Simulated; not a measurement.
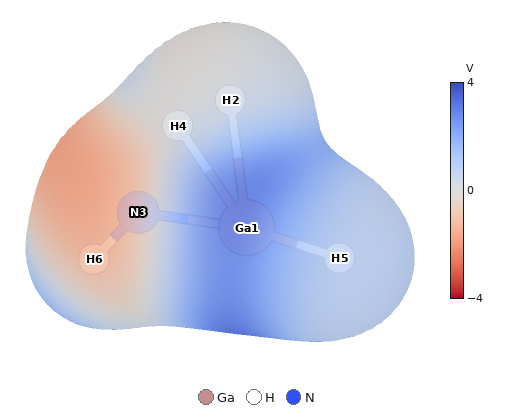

GaH$_{4}$N. The molecular electrostatic potential painted on the density surface at 0.004 e/bohr³, seen at a tilt; the colour scale runs from red (negative) to blue (positive).

A transition-state structure; geometry: PBE0-D4/def2-TZVP.

Method: RKS PBE0-D4/def2-TZVPP.

```yaml
atoms:
  - { symbol: Ga, position_ang: [-0.4181, -0.6789, 0.1498] }
  - { symbol: H, position_ang: [1.3766, -0.1633, 0.6469] }
  - { symbol: N, position_ang: [-0.2346, 0.9217, -0.5351] }
  - { symbol: H, position_ang: [1.0005, 0.5418, 0.1562] }
  - { symbol: H, position_ang: [-0.8177, -2.0831, 0.6520] }
  - { symbol: H, position_ang: [-0.9067, 1.4618, -1.0698] }
```

**Where is the surface potential most negative and most positive?**

The most negative region (about −1.7 V) lies over N3, the most positive (about +3.1 V) over Ga1. N3 is a likely acceptor of a hydrogen bond.

The PBE0-D4/def2-TZVPP run behind this (6 atoms in its input) took 0.9 s of wall time on 2 threads of Intel Xeon 6975P-C. Command: `dft run in.yaml --threads 2 --pin off --events-out ev --progress --plain --max-ram 4352MiB`. The host was shared, and the program was a development build.
